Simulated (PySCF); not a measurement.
```xyz
17
charge 0, multiplicity 1
C    -0.2986   -0.6484   -1.4656
C    -0.1152    0.0725   -0.1358
C    -1.4488    0.1804    0.5931
C     0.4745    1.4586   -0.3653
Ge    1.1699   -1.0207    0.9874
Br    1.5177   -0.0241    3.0138
H    -0.7082   -1.6468   -1.3129
H     0.6519   -0.7429   -1.9904
H    -0.9851   -0.0925   -2.1033
H    -1.3293    0.6926    1.5485
H    -1.8681   -0.8091    0.7805
H    -2.1635    0.7444   -0.0055
H     1.4413    1.3901   -0.8659
H    -0.1898    2.0539   -0.9910
H     0.6100    1.9852    0.5801
H     2.5634   -1.1637    0.3904
H     0.6710   -2.4175    1.3320
```

What structure does this define?

The molecule is C4H11BrGe. SMILES: `C[C](C)(C)[GeH2][Br]`. This geometry has Cs symmetry. Coordination: 4 C tetrahedral; 1 Ge tetrahedral.

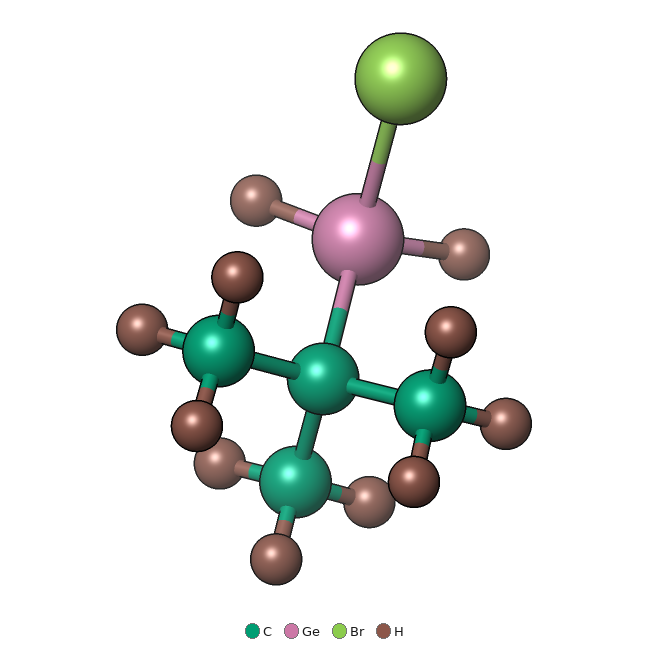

Figure drawn from computed geometries.

Run time: the TDDFT PBE0/def2-SVPD run behind this (17 atoms in its input) took 71 s of wall time on one thread (processor not recorded).
